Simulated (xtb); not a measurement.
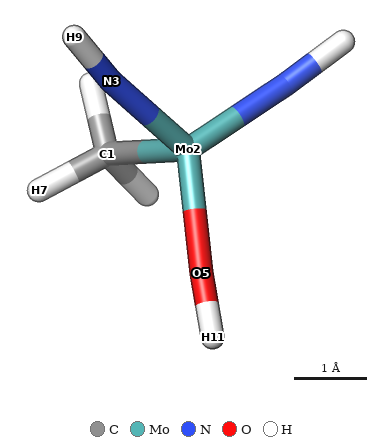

**Figure 1.** The structure as given in the input (stick view, seen at a tilt; atoms are numbered from 1 in the order of the input). Sticks mark near contacts.

**Property calculation of CH₆MoN₂O**

CH₆MoN₂O, SMILES [CH3][Mo](=[NH])(=[NH])[OH], computed with GFN2-xTB, ALPB solvent ether (xtb 6.7.1 later snapshot).

The geometry was optimised with GFN2-xTB.

## Input (coord)
```
$coord
     -2.660980047869      0.741245072384      0.701258467587  c
      1.119303680877     -0.422013638151     -0.345574216410  mo
      2.494287306416     -0.533942116513      2.630612149047  n
      2.054585831738      2.232805902552     -2.030472926388  n
      0.517539293751     -3.287821100669     -1.990146170888  o
     -2.777613944281      2.529889746604      1.735411089289  h
     -3.544483702916     -0.709535468013      1.897058261989  h
     -3.832629142399      0.948151185770     -1.002480811853  h
      3.518273201567     -0.500210505188      4.251694807796  h
      2.844132303868      3.745815124233     -2.904754717946  h
      0.391343383149     -4.852098592112     -2.903866546667  h
$end
```

Run as:
```bash
xtb coord --esp --gfn 2 --alpb ether > run.log 2> xtb.err
```

## What the program printed
```
* xtb version 6.7.1
   ID    Z sym.   atoms
    1    6 c      1
    2   42 mo     2
    3    7 n      3, 4
    4    8 o      5
    5    1 h      6-11

           -------------------------------------------------
          |                Calculation Setup                |
           -------------------------------------------------

          program call               : xtb coord --esp --gfn 2 --alpb ether
          coordinate file            : coord
          omp threads                :                     1

           -------------------------------------------------
          |                 G F N 2 - x T B                 |
           -------------------------------------------------

      * Hamiltonian:
        H0-scaling (s, p, d)           1.850000    2.230000    2.230000
        zeta-weighting                 0.500000
      * Dispersion:
        s8                             2.700000
        a1                             0.520000
        a2                             5.000000
        s9                             5.000000
      * Repulsion:
        kExp                           1.500000    1.000000
        rExp                           1.000000
      * Coulomb:
        alpha                          2.000000
        third order                    shell-resolved
        anisotropic                    true
        a3                             3.000000
        a5                             4.000000
        cn-shift                       1.200000
        cn-exp                         4.000000
        max-rad                        5.000000

      * Solvation model:               ALPB
        Solvent                        ether
        Parameter file                 internal GFN2-xTB/ALPB
        Dielectric constant                4.3300E+00
        Reference state                gsolv [1 M gas/solution]
        Free energy shift                  4.9534E-03 Eh       3.1083E+00 kcal/mol
        Temperature                        2.9815E+02 K
        Density                            7.1300E-01 kg/L
        Solvent mass                       7.4120E+01 g/mol
        Interaction kernel             P16
        Born radius scaling (c1)           1.5847E+00
        Born radii integrator          GBOBC
        Born offset                        0.0000E+00 a0       0.0000E+00 AA
        H-bond correction              true
        Ion screening                  false
        Surface tension                    1.0000E-05 Eh       1.5569E+01 dyn/cm
        Grid points                               230 per atom

          ...................................................
          :                      SETUP                      :
          :.................................................:
          :  # basis functions                  32          :
          :  # atomic orbitals                  31          :
          :  # shells                           17          :
          :  # electrons                        32          :
          :  max. iterations                   250          :
          :  Hamiltonian                  GFN2-xTB          :
          :  restarted?                      false          :
          :  GBSA solvation                   true          :
          :  PC potential                    false          :
          :  electronic temp.          300.0000000     K    :
          :  accuracy                    1.0000000          :
          :  -> integral cutoff          0.2500000E+02      :
          :  -> integral neglect         0.1000000E-07      :
          :  -> SCF convergence          0.1000000E-05 Eh   :
          :  -> wf. convergence          0.1000000E-03 e    :
          :  Broyden damping             0.4000000          :
          :  net charge                          0          :
          :  unpaired electrons                  0          :
          ...................................................

 iter      E             dE          RMSdq      gap      omega  full diag
   1    -15.5576031 -0.155576E+02  0.189E+01    1.23       0.0  T
   2    -15.4358890  0.121714E+00  0.223E+01    7.16       1.0  T
   3    -17.0730035 -0.163711E+01  0.668E+00    4.46       1.0  T
   4    -17.3458279 -0.272824E+00  0.329E+00    3.40       1.0  T
   5    -17.3792570 -0.334291E-01  0.178E+00    2.89       1.0  T
   6    -17.3563941  0.228629E-01  0.195E+00    2.38       1.0  T
   7    -17.3795455 -0.231514E-01  0.512E-01    2.75       1.0  T
   8    -17.3797606 -0.215097E-03  0.123E-01    2.75       1.0  T
   9    -17.3798253 -0.647176E-04  0.405E-02    2.76       1.0  T
  10    -17.3798288 -0.349471E-05  0.429E-02    2.77       1.0  T
  11    -17.3798301 -0.128744E-05  0.177E-02    2.77       1.7  T
  12    -17.3798301 -0.506515E-07  0.191E-02    2.77       1.6  T
  13    -17.3798305 -0.328739E-06  0.351E-03    2.77       8.6  T
  14    -17.3798304  0.629542E-07  0.329E-03    2.77       9.2  T
  15    -17.3798305 -0.615067E-07  0.124E-03    2.77      24.3  T
  16    -17.3798305 -0.614470E-08  0.132E-04    2.77     228.0  T
  17    -17.3798305  0.171241E-10  0.111E-04    2.77     272.4  T

   *** convergence criteria satisfied after 17 iterations ***

         #    Occupation            Energy/Eh            Energy/eV
      -------------------------------------------------------------
         1        2.0000           -0.7094547             -19.3052
       ...           ...                  ...                  ...
        10        2.0000           -0.4540507             -12.3553
        11        2.0000           -0.4248536             -11.5609
        12        2.0000           -0.3965158             -10.7897
        13        2.0000           -0.3787069             -10.3051
        14        2.0000           -0.3751034             -10.2071
        15        2.0000           -0.3741196             -10.1803
        16        2.0000           -0.3408888              -9.2761 (HOMO)
        17                         -0.2389755              -6.5029 (LUMO)
        18                         -0.2181672              -5.9366
        19                         -0.1776807              -4.8349
        20                         -0.1058730              -2.8809
        21                         -0.1018037              -2.7702
       ...                                ...                  ...
        31                          0.6268165              17.0565
      -------------------------------------------------------------
                  HL-Gap            0.1019132 Eh            2.7732 eV
             Fermi-level           -0.2899321 Eh           -7.8895 eV

 SCC (total)                   0 d,  0 h,  0 min,  0.006 sec
 SCC setup                      ...        0 min,  0.000 sec (  3.431%)
 Dispersion                     ...        0 min,  0.000 sec (  0.667%)
 classical contributions        ...        0 min,  0.000 sec (  0.142%)
 integral evaluation            ...        0 min,  0.001 sec ( 10.712%)
 iterations                     ...        0 min,  0.004 sec ( 62.438%)
 molecular gradient             ...        0 min,  0.001 sec ( 21.459%)
 printout                       ...        0 min,  0.000 sec (  0.948%)

         :::::::::::::::::::::::::::::::::::::::::::::::::::::
         ::                     SUMMARY                     ::
         :::::::::::::::::::::::::::::::::::::::::::::::::::::
         :: total energy             -17.206264984665 Eh    ::
         :: w/o Gsasa/hb/shift       -17.189007614444 Eh    ::
         :: gradient norm              0.006591757291 Eh/a0 ::
         :: HOMO-LUMO gap              2.773200575447 eV    ::
         ::.................................................::
         :: SCC energy               -17.379813566718 Eh    ::
         :: -> isotropic ES            0.098578192871 Eh    ::
         :: -> anisotropic ES          0.011322396914 Eh    ::
         :: -> anisotropic XC          0.012275707200 Eh    ::
         :: -> dispersion             -0.006815885018 Eh    ::
         :: -> Gsolv                  -0.022363491786 Eh    ::
         ::    -> Gelec               -0.005106121564 Eh    ::
         ::    -> Gsasa               -0.012275124059 Eh    ::
         ::    -> Ghb                 -0.009935683740 Eh    ::
         ::    -> Gshift               0.004953437577 Eh    ::
         :: repulsion energy           0.173548582053 Eh    ::
         :: add. restraining           0.000000000000 Eh    ::
         :: total charge              -0.000000000000 e     ::
         :::::::::::::::::::::::::::::::::::::::::::::::::::::

           -------------------------------------------------
          |                Property Printout                |
           -------------------------------------------------

    * Orbital Energies and Occupations

         #    Occupation            Energy/Eh            Energy/eV
      -------------------------------------------------------------
         1        2.0000           -0.7094547             -19.3052
       ...           ...                  ...                  ...
         4        2.0000           -0.5576366             -15.1741
         5        2.0000           -0.5566701             -15.1478
         6        2.0000           -0.4909497             -13.3594
         7        2.0000           -0.4907088             -13.3529
         8        2.0000           -0.4660891             -12.6829
         9        2.0000           -0.4649531             -12.6520
        10        2.0000           -0.4540507             -12.3553
        11        2.0000           -0.4248536             -11.5609
        12        2.0000           -0.3965158             -10.7897
        13        2.0000           -0.3787069             -10.3051
        14        2.0000           -0.3751034             -10.2071
        15        2.0000           -0.3741196             -10.1803
        16        2.0000           -0.3408888              -9.2761 (HOMO)
        17                         -0.2389755              -6.5029 (LUMO)
        18                         -0.2181672              -5.9366
        19                         -0.1776807              -4.8349
        20                         -0.1058730              -2.8809
        21                         -0.1018037              -2.7702
        22                          0.0021979               0.0598
        23                          0.0836846               2.2772
        24                          0.1144476               3.1143
        25                          0.1315732               3.5803
        26                          0.2050077               5.5785
        27                          0.2098534               5.7104
       ...                                ...                  ...
        31                          0.6268165              17.0565
      -------------------------------------------------------------
                  HL-Gap            0.1019132 Eh            2.7732 eV
             Fermi-level           -0.2899321 Eh           -7.8895 eV

     #   Z          covCN         q      C6AA      α(0)
     1   6          3.671    -0.208    24.898     7.152
     2  42          3.420     0.719   359.202    45.599
     3   7          1.717    -0.517    34.812     8.727
     4   7          1.717    -0.517    34.812     8.727
     5   8          1.609    -0.508    23.090     6.485
     6   1          0.924     0.092     1.861     2.133
     7   1          0.924     0.078     2.005     2.214
     8   1          0.924     0.077     2.008     2.216
     9   1          0.860     0.202     1.094     1.639
    10   1          0.860     0.202     1.094     1.638
    11   1          0.806     0.380     0.522     1.135

 Mol. C6AA /au·bohr⁶  :       2180.956190
 Mol. C8AA /au·bohr⁸  :     106093.078862
 Mol. α(0) /au        :         87.665294

Wiberg/Mayer (AO) data.
largest (>0.10) Wiberg bond orders for each atom

 ---------------------------------------------------------------------------
     #   Z sym  total        # sym  WBO       # sym  WBO       # sym  WBO
 ---------------------------------------------------------------------------
     1   6      3.960 --     2      1.081     6      0.920     7      0.918
                             8      0.918
     2  42      7.080 --     3      2.176     4      2.176     5      1.289
                             1      1.081
     3   7      3.302 --     2      2.176     9      0.890     4      0.109
     4   7      3.302 --     2      2.176    10      0.890     3      0.109
     5   8      2.287 --     2      1.289    11      0.810
     6   1      0.992 --     1      0.920
     7   1      0.994 --     1      0.918
     8   1      0.994 --     1      0.918
     9   1      0.959 --     3      0.890
    10   1      0.959 --     4      0.890
    11   1      0.855 --     5      0.810
 ---------------------------------------------------------------------------

Topologies differ in total number of bonds
Writing topology from bond orders to xtbtopo.mol

molecular dipole:
                 x           y           z       tot (Debye)
 q only:       -0.648      -0.605      -0.297
   full:       -0.869      -1.434      -0.769       4.688
molecular quadrupole (traceless):
                xx          xy          yy          xz          yz          zz
 q only:       -1.995      -0.604       3.153      -0.522       4.047      -1.158
  q+dip:       -4.009      -0.990       4.479      -0.531       4.658      -0.470
   full:       -4.073      -1.039       4.761      -0.602       5.131      -0.688

 ESP plotting routine
 writing <xtb_esp.dat> and <xtb_esp_profile.dat>
 generated          378  surface points
 computing CAO density maxtrix ...
 computing primitive pair data ...
 number of prim pairs        5254
         378  points read.
 computing ESP ...
maximum/minimum/av ESP value :    0.086276   -0.072411    0.008110

           -------------------------------------------------
          | TOTAL ENERGY              -17.206264984665 Eh   |
          | GRADIENT NORM               0.006591757291 Eh/α |
          | HOMO-LUMO GAP               2.773200575447 eV   |
           -------------------------------------------------

------------------------------------------------------------------------
------------------------------------------------------------------------
 total:
 *  cpu-time:     0 d,  0 h,  0 min,  0.792 sec
 * ratio c/w:     1.000 speedup
 SCF:
 *  cpu-time:     0 d,  0 h,  0 min,  0.007 sec
 * ratio c/w:     1.000 speedup
```

## Standard error
```
normal termination of xtb
```

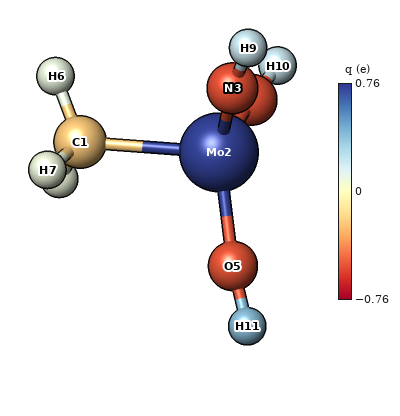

**Figure 2.** Mulliken charges, as the colour of each atom (ball-and-stick view, seen on its broad side; atoms are numbered from 1 in the order of the input). By element: C −0.21, Mo +0.72, N −0.52, O −0.51 and H +0.08 to +0.38 e.

## Results in brief

| quantity | value |
| --- | --- |
| outcome | converged |
| electrons treated | 32 |
| total energy | −17.206265 hartree |
| dispersion energy | −0.006816 hartree |
| solvation energy | −0.022363 hartree |
| basis functions | 32 |
| HOMO | −9.28 eV |
| LUMO | −6.50 eV |
| dipole moment | 4.69 D |
| hardware | 1 thread of Arm Neoverse V1, 24 GiB of memory available, shared host |
| wall time | 0.81 s |
| peak memory | 0.072 GiB |
